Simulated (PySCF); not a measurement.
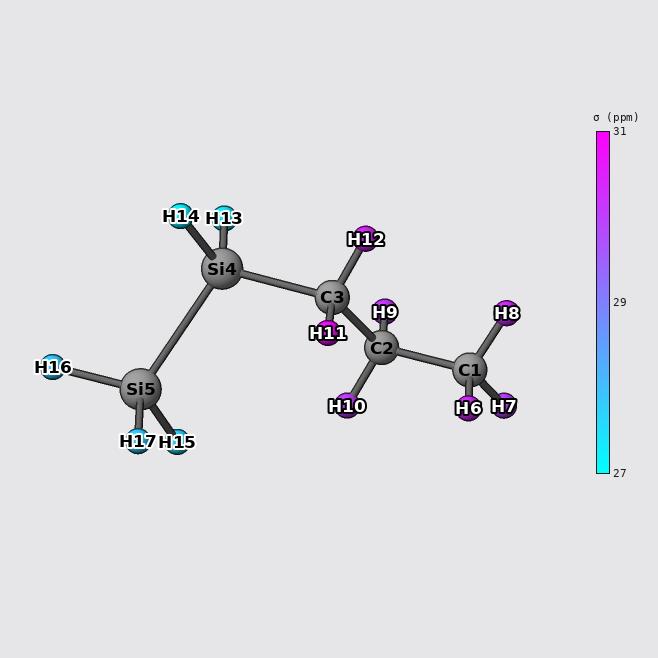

Atoms are coloured by their isotropic NMR shieldings (H only, the others grey). The geometry was computed by an optimisation with PBE0-D3(BJ)/def2-SVP. No frequency run is at hand to confirm it as a minimum. Properties computed with GIAO PBE0/pcSseg-1 NMR shielding, non-relativistic, gas phase (PySCF 2.14.0).

> Which H atom is the most shielded (lowest chemical shift)?

H11 (30.79 ppm).

> Which H atom is the least shielded (highest chemical shift)?

H14 (27.26 ppm).

> How wide is the range of H shifts?

3.53 ppm.

List the isotropic NMR shieldings of the H atoms.

```json
{"atom": "H6", "σ (ppm)": "30.34"}
{"atom": "H7", "σ (ppm)": "29.96"}
{"atom": "H8", "σ (ppm)": "30.30"}
{"atom": "H9", "σ (ppm)": "30.06"}
{"atom": "H10", "σ (ppm)": "30.03"}
{"atom": "H11", "σ (ppm)": "30.79"}
{"atom": "H12", "σ (ppm)": "30.40"}
{"atom": "H13", "σ (ppm)": "27.41"}
{"atom": "H14", "σ (ppm)": "27.26"}
{"atom": "H15", "σ (ppm)": "27.68"}
{"atom": "H16", "σ (ppm)": "27.82"}
{"atom": "H17", "σ (ppm)": "27.84"}
```

The PBE0/pcSseg-1 NMR shielding run behind this (17 atoms in its input) took 17 s (wall time) on one thread (processor not recorded).
